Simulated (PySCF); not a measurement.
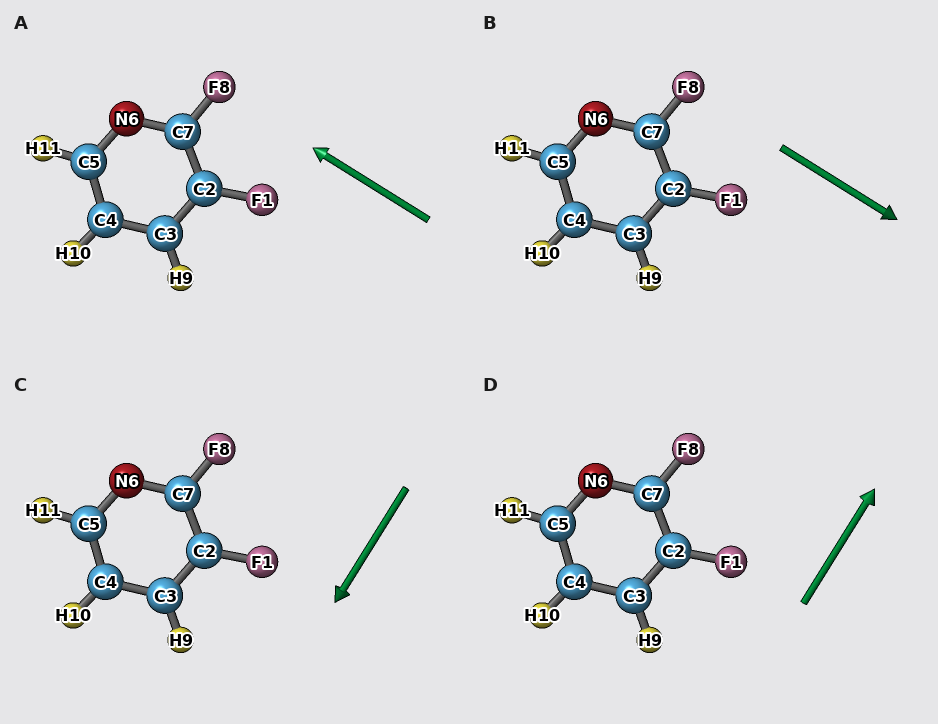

The same molecule four times, each with an arrow. The geometry was computed by an optimisation with GFN2-xTB. No frequency run is at hand to confirm it as a minimum. Level of theory: CAM-B3LYP/def2-SVPD, gas phase (PySCF 2.14.0).

Question: Which arrow points along the dipole moment, from the negative to the positive end?

Answer: C. The dipole moment is 3.68 D; it points from the side of F8 to the side of H10 (the outermost atoms at the two ends).

Run time: the TDDFT CAM-B3LYP/def2-SVPD run behind this (11 atoms in its input) needed 36 s of wall time on one thread (processor not recorded).
